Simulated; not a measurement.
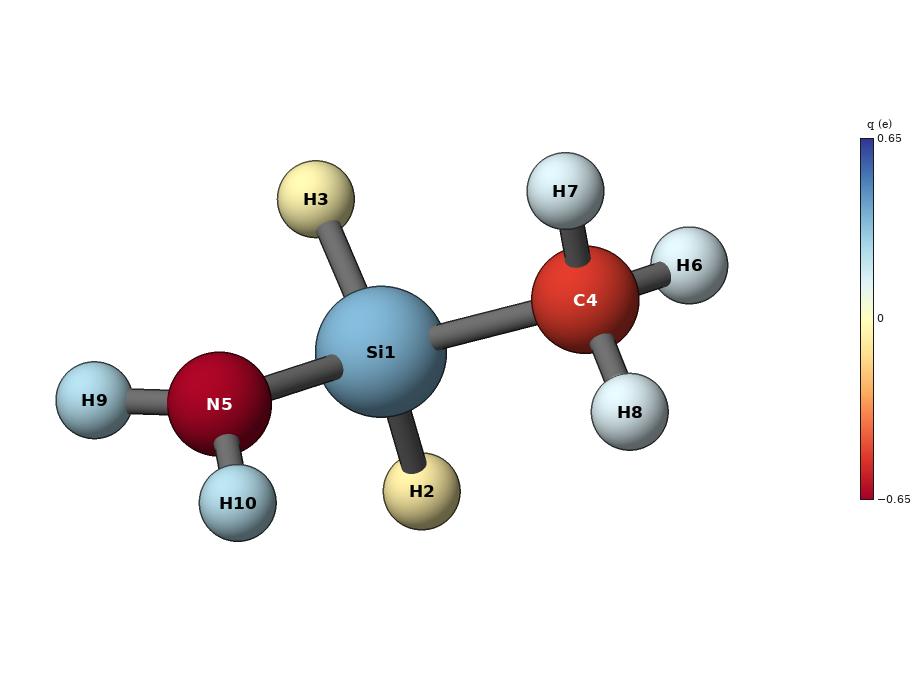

Atoms are coloured by their Mulliken charges. The geometry was computed by an optimisation with PBE0-D4/def2-TZVP. Method: RKS PBE0-D4/def2-TZVP.

List the Mulliken charges.

| atom | value (e) |
| --- | --- |
| Si1 | 0.36 |
| H2 | −0.07 |
| H3 | −0.05 |
| C4 | −0.49 |
| N5 | −0.63 |
| H6 | 0.14 |
| H7 | 0.14 |
| H8 | 0.13 |
| H9 | 0.24 |
| H10 | 0.23 |

Mulliken values depend strongly on the basis set and can even reverse the polarity of a bond.

Timing: the PBE0-D4/def2-TZVP relaxation behind this (10 atoms in its input) needed 8 s (wall time) on 8 threads of Arm Neoverse V1. The host was shared, so the time is rough. The program was a development build.
